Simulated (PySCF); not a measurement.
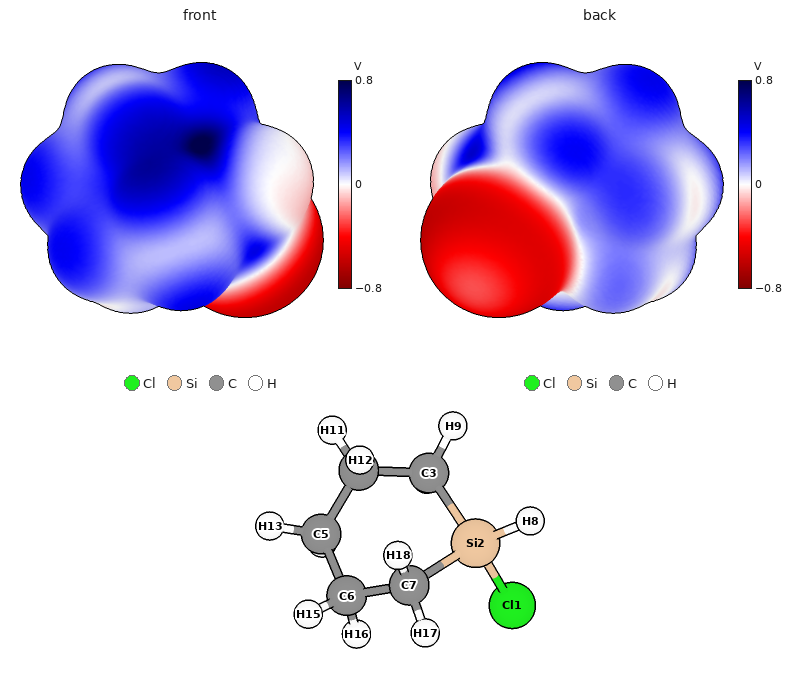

C$_{5}$H$_{11}$ClSi. The electrostatic potential painted on the density surface at 0.001 e/bohr³, seen from the front and from behind; the colour scale runs from red (negative) to blue (positive). The bare structure is drawn below in the same view.

Geometry: GFN2-xTB.

All numbers below come from BP86/pcSseg-1, SCF density, gas phase, non-relativistic in PySCF 2.14.0.

```yaml
atoms:
  - { symbol: Cl, position_ang: [2.6604, 1.0128, -1.3260] }
  - { symbol: Si, position_ang: [1.5052, 0.8041, 0.3255] }
  - { symbol: C, position_ang: [-0.1891, 1.6362, 0.0784] }
  - { symbol: C, position_ang: [-1.3047, 0.6172, 0.3174] }
  - { symbol: C, position_ang: [-1.2151, -0.5714, -0.6390] }
  - { symbol: C, position_ang: [0.0201, -1.4830, -0.4658] }
  - { symbol: C, position_ang: [1.0340, -1.0188, 0.5848] }
  - { symbol: H, position_ang: [2.2521, 1.3404, 1.4658] }
  - { symbol: H, position_ang: [-0.3212, 2.4778, 0.7589] }
  - { symbol: H, position_ang: [-0.2875, 2.0364, -0.9324] }
  - { symbol: H, position_ang: [-2.2739, 1.1013, 0.1680] }
  - { symbol: H, position_ang: [-1.2728, 0.2693, 1.3510] }
  - { symbol: H, position_ang: [-2.1194, -1.1723, -0.5196] }
  - { symbol: H, position_ang: [-1.2274, -0.1773, -1.6578] }
  - { symbol: H, position_ang: [-0.3113, -2.4908, -0.2035] }
  - { symbol: H, position_ang: [0.5374, -1.5606, -1.4241] }
  - { symbol: H, position_ang: [1.9031, -1.6761, 0.5372] }
  - { symbol: H, position_ang: [0.6100, -1.1453, 1.5813] }
```

Q: Which sites attract a positive test charge, and which a negative one?

A: A positive charge is drawn to the negative regions and a negative charge to the positive ones. The most negative region (about −0.6 V, or −14 kcal/mol for a unit charge) lies over Cl1, the most positive (about +0.7 V, or +16 kcal/mol for a unit charge) over Si2.

Q: How polar is the molecule by this calculation?

A: Its dipole moment is 1.94 D.

Cost: the BP86/pcSseg-1 NMR shielding run behind this (18 atoms in its input) needed 32 s (wall time) on one thread of Intel Xeon 6975P-C, with a peak memory of 0.71 GiB. The host was shared, so the time is rough.
